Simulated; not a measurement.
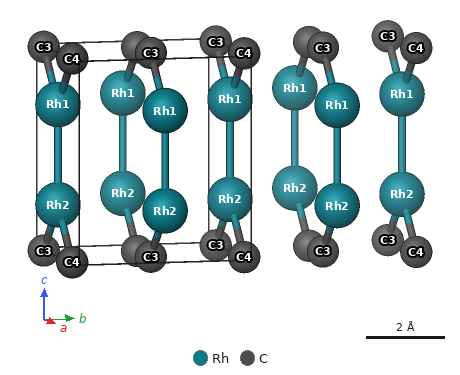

This is the input geometry for a relaxation of crystalline RhC (built on the random type). Style: ball-and-stick. Shown: the conventional cell (2 times the calculation's cell), repeated 1 × 2 × 1 with one cell outlined, slightly off an axis. Lengths and directions refer to the drawn axes.

Case: random cell with space group Cmmm (No. 65).

Computed with DFT PBE, scalar-relativistic, plane waves, PAW.

Input file:
```yaml
crystal:
  lattice:
    - [2.0924236777, -2.3080618566, 0.0]
    - [2.0924236777, 2.3080618566, 0.0]
    - [0.0, 0.0, 5.3122633559]
  atoms:
    - { symbol: Rh, position: [0.5, 0.5, 0.7456715704] }
    - { symbol: Rh, position: [0.5, 0.5, 0.2543284296] }
    - { symbol: C, position: [0.162835081, 0.162835081, 0.0] }
    - { symbol: C, position: [0.837164919, 0.837164919, 0.0] }
basis:
  ecutwfc: 420
kpoints:
  mp_grid: { grid: [14, 14, 10] }
hamiltonian:
  xc: pbe
scf:
  occupations: { method: gaussian, width: 0.1 }
output:
  forces: true
  stress: true
  eigenvalues: true
relax:
  adjacent_minimum: "off"
  f_tol: 0.01
  max_steps: 80
  cell: { stress_tol: 0.05 }
```

Command:
```bash
dft run input.yaml --threads 1 --pin off --max-ram 2560MiB --backend cpu --events-out ev --progress --plain --runs-dir out
```

> Where does the relaxation end?

The atoms keep their places relative to the cell (all moves are under 0.005 Å). Cell: a 4.185 → 4.201 Å (+0.4 %), b 4.616 → 4.589 Å (−0.6 %), c 5.312 → 5.301 Å (−0.2 %). Volume −0.4 %. Near-neighbour distances that change, for instance: Rh1–Rh2 2.702 → 2.692 Å. The space group stays Cmmm (No. 65). After 4 accepted moves (5 points after the start) the energy has fallen by 0.3 meV per atom. Largest force component: 0.092 eV/Å at the start, 0.0015 eV/Å at the end. Pressure: −0.19 GPa at the start and 0.01 GPa at the end. The SCF was repeated once at an unchanged geometry on a basis and grid sized afresh for the cell, which shifted the energy by 0.1 meV per atom at most.

The structure at the end:

```xyz
4
Lattice="2.1004 -2.2945 0.0000 2.1004 2.2945 0.0000 0.0000 0.0000 5.3013" Properties=species:S:1:pos:R:3 pbc="T T T"
Rh    2.1004    0.0000    3.9555
Rh    2.1004    0.0000    1.3458
C     0.6828    0.0000    0.0000
C     3.5179    0.0000    0.0000
```

Run time: the PBE cell relaxation behind this (4 atoms in its input) took 70 s of wall time on one thread of Intel Xeon 6975P-C (Granite Rapids), with a peak memory of 0.65 GiB. The host was shared with other jobs. The program was a development build.
